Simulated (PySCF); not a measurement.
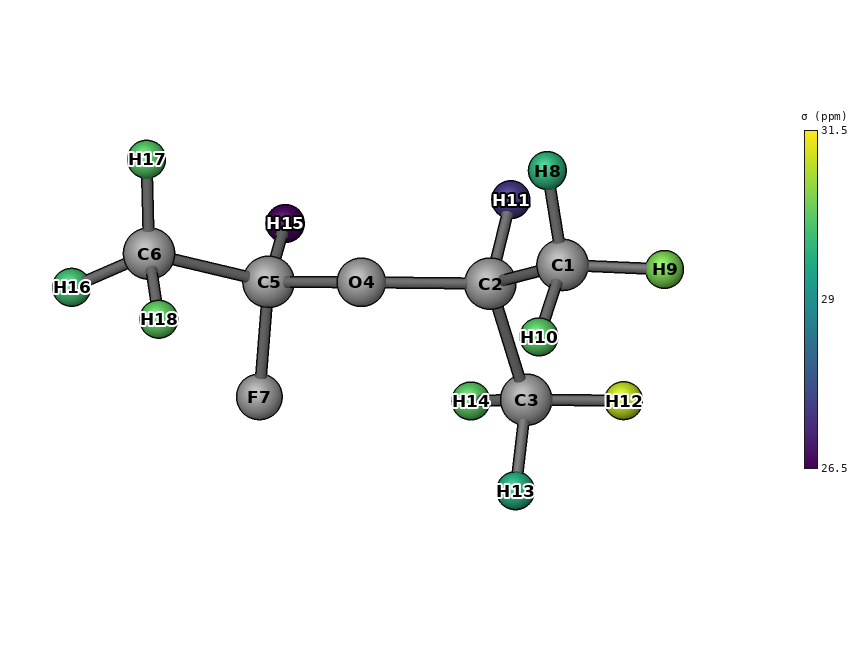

Atoms are coloured by their isotropic NMR shieldings (H only, the others grey). Geometry: a frame of a GFN2-xTB molecular-dynamics simulation, not a minimum. Level of theory: GIAO PBE0/pcSseg-1 NMR shielding, non-relativistic, gas phase (PySCF 2.14.0).

List the isotropic NMR shieldings of the H atoms.

```
atom  σ (ppm)
  H8    29.76
  H9    30.50
 H10    30.20
 H11    27.31
 H12    31.05
 H13    29.66
 H14    30.21
 H15    26.61
 H16    29.99
 H17    30.19
 H18    30.25
```

The PBE0/pcSseg-1 NMR shielding run behind this (18 atoms in its input) took 81 s on one thread (processor not recorded).
